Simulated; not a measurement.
# La on Rh(111): the work function

The potential energy of an electron, averaged over planes parallel to the surface, for a clean slab of Rh(111) and one with La on its upper face (PBE). Zero is each slab's Fermi level.

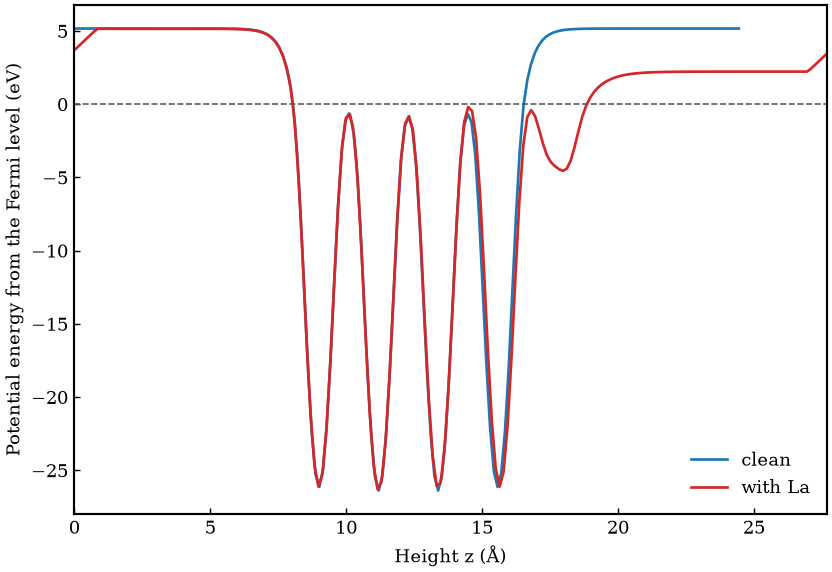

There is one La atom to 25.0 Å² of surface. La lowers the work function of the covered face from 5.17 to 2.23 eV; the bare lower face of the same slab stays at 5.15 eV. A drop means that the layer carries a dipole with its positive end outwards, of 0.41 e Å for each adsorbate. The slopes at the cell's edges are the counter-step of the dipole correction.

Unless a measurement is named, the values are calculated.

Run times and hardware (PBE, cutoff 420 eV), all on 4 threads of Arm Neoverse V1, shared host:

| run | formula | atoms | k-mesh | wall time |
| --- | --- | --- | --- | --- |
| relaxation of atoms | Rh | 4 | 12×12×1 | 9.5 s |
| relaxation of atoms and DOS | LaRh16 | 17 | 6×6×1 | 4.9 min |
